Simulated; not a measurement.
# CH₄AlFO₂: what the fields show

The calculation's input:

```
crystal:
  periodic: [false, false, false]
  atoms:
    - {symbol: O, position_ang: [-0.579986, 0.232641, 0.924989]}
    - {symbol: Al, position_ang: [0.238050, 1.275944, -0.460934]}
    - {symbol: C, position_ang: [-0.190194, -0.624108, -0.384540]}
    - {symbol: O, position_ang: [0.715325, -1.583786, -0.055014]}
    - {symbol: F, position_ang: [-0.865235, 2.274938, -1.185423]}
    - {symbol: H, position_ang: [0.011212, -0.046898, 1.635133]}
    - {symbol: H, position_ang: [1.652141, 1.836638, -0.055314]}
    - {symbol: H, position_ang: [-1.162852, -1.024144, -0.673464]}
    - {symbol: H, position_ang: [0.270237, -2.387625, 0.237365]}
basis:
  gaussian: {orbitals: def2-TZVPP}
hamiltonian: {xc: pbe0, dispersion: d4}
output: {orbitals: {seedname: orbitals}}
```

Run with:

```sh
dft run in.yaml --threads 2 --pin off --events-out ev --progress --plain --max-ram 4352MiB
```

Geometry: PBE0-D4/def2-TZVP.

The calculation used RKS PBE0-D4/def2-TZVPP.

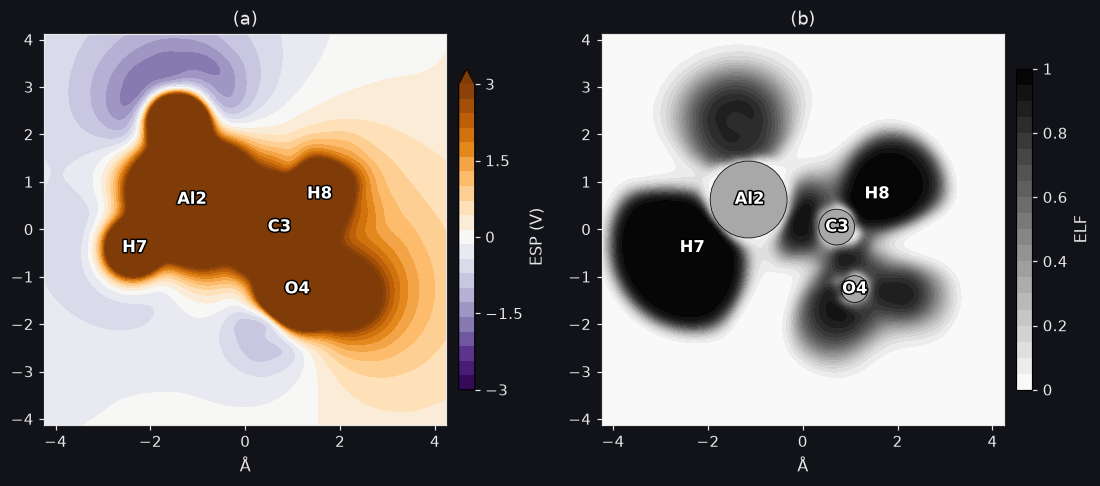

Figure 1. (a) electrostatic potential; (b) electron localisation function on the plane of atoms O4, C3 and H8. Grey discs cover the atomic cores in the ELF map.

### Interpret the plot.

The section cuts through Al, C, O and H sites.
C–O (1.36 Å): the ELF peaks at about 0.90 between the atoms (a shared but strongly polarised pair).
C–Al (1.95 Å): the ELF peaks at about 0.95 between the atoms: a shared but strongly polarised pair.
C–H (1.09 Å): the ELF climbs to about 1 towards the hydrogen, as it does in any bond to H (a covalent bond by its length).
Al–H (1.57 Å): the ELF climbs to about 1 towards the hydrogen.
The ELF also peaks beside O4 and F5, away from the bonds: lone-pair regions.
In this plane, outside the dense part of the molecule, the potential is most negative (−1.8 V) near F5, which lies off the plane.

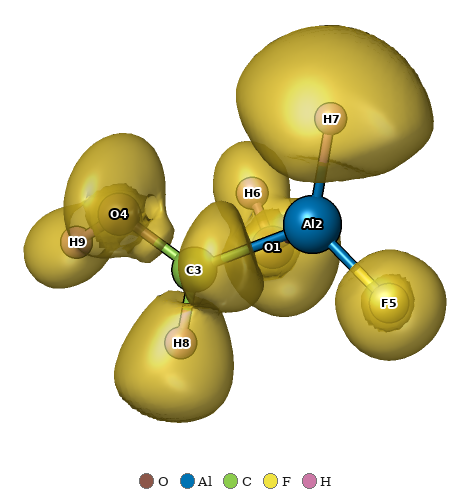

Figure 2. Isosurface of the electron localisation function at 0.75 (yellow), seen at a tilt. Core shells and regions of very low density are left out.

### What do the ELF domains correspond to?

The ELF exceeds this value in one region around a hydrogen nucleus, one region wrapped around F (its valence shell), one region wrapped around H (its valence shell) and two joined regions spread over several atoms (H, O), in which their bonds and any lone pairs are merged. Along the contacts the grid gives the following. Al–F (1.66 Å): the ELF peaks at about 0.85 in the valence shell of F, 0.5 Å from its nucleus, and is about 0.35 at the midpoint.

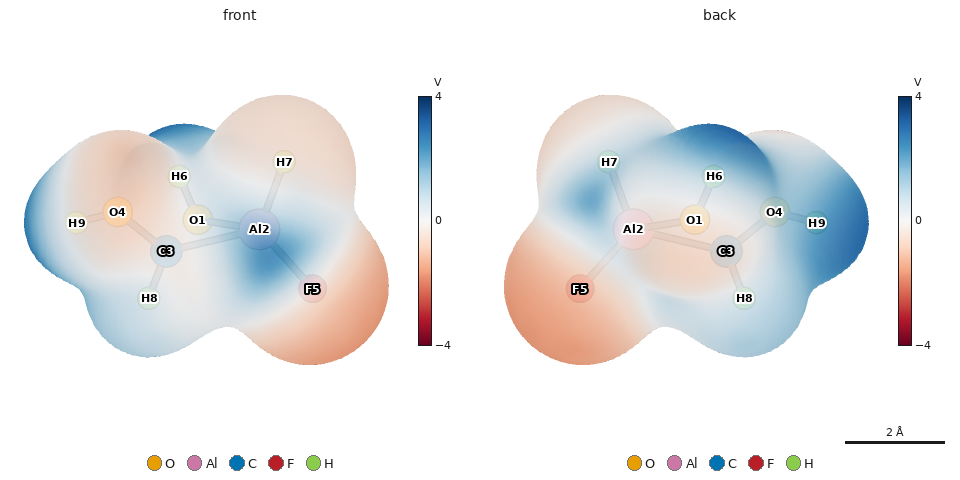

Figure 3. The molecular electrostatic potential painted on the density surface at 0.002 e/bohr³, seen from the front and from behind; the colour scale runs from red (negative) to blue (positive).

### Which sites attract a positive test charge, and which a negative one?

A positive charge is drawn to the negative regions and a negative charge to the positive ones. The most negative region (about −1.7 V) lies over F5, the most positive (about +3.1 V) over H6 and H9.

Run time: the PBE0-D4/def2-TZVPP single point behind this (9 atoms in its input) took 3 s (wall time) on 2 threads of Arm Neoverse V2. The host was shared with other jobs. The program was a development build.
